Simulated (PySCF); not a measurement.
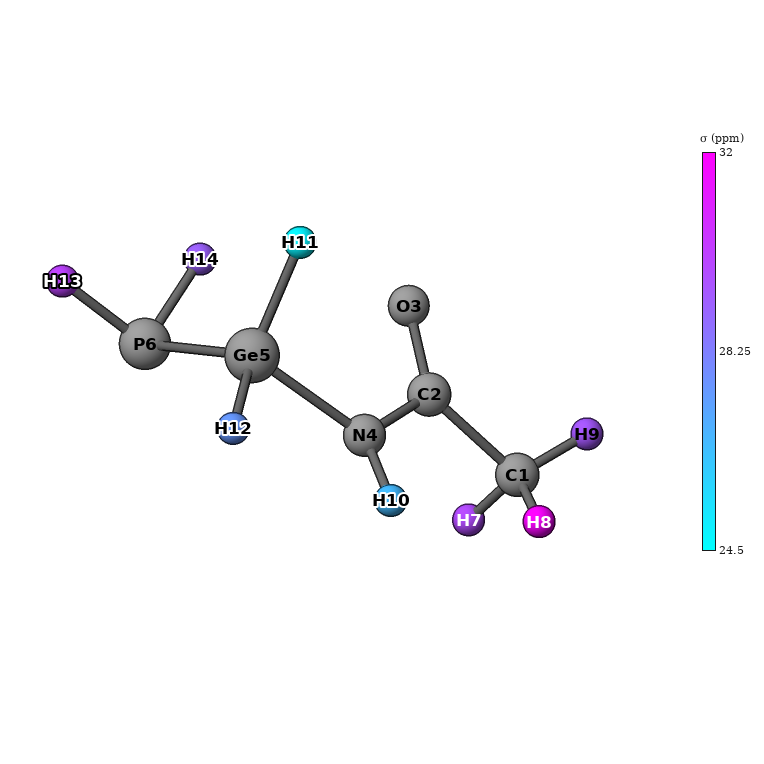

Atoms are coloured by their isotropic NMR shieldings (H only, the others grey). Geometry: a frame of a GFN2-xTB molecular-dynamics simulation, not a minimum. Level of theory: GIAO PBE0/pcSseg-1 NMR shielding, non-relativistic, gas phase (PySCF 2.14.0).

Question: Which H atom is the most shielded (lowest chemical shift)?

Answer: H8 (31.83 ppm).

Question: Which H atom is the least shielded (highest chemical shift)?

Answer: H11 (24.85 ppm).

Question: How wide is the range of H shifts?

Answer: 6.98 ppm.

Give the isotropic NMR shieldings of the H atoms atom by atom.

| atom | σ (ppm) |
| --- | --- |
| H7 | 29.77 |
| H8 | 31.83 |
| H9 | 29.37 |
| H10 | 26.55 |
| H11 | 24.85 |
| H12 | 27.52 |
| H13 | 30.06 |
| H14 | 29.10 |

The PBE0/pcSseg-1 NMR shielding run behind this (14 atoms in its input) needed 54 s (wall time) on one thread (processor not recorded).
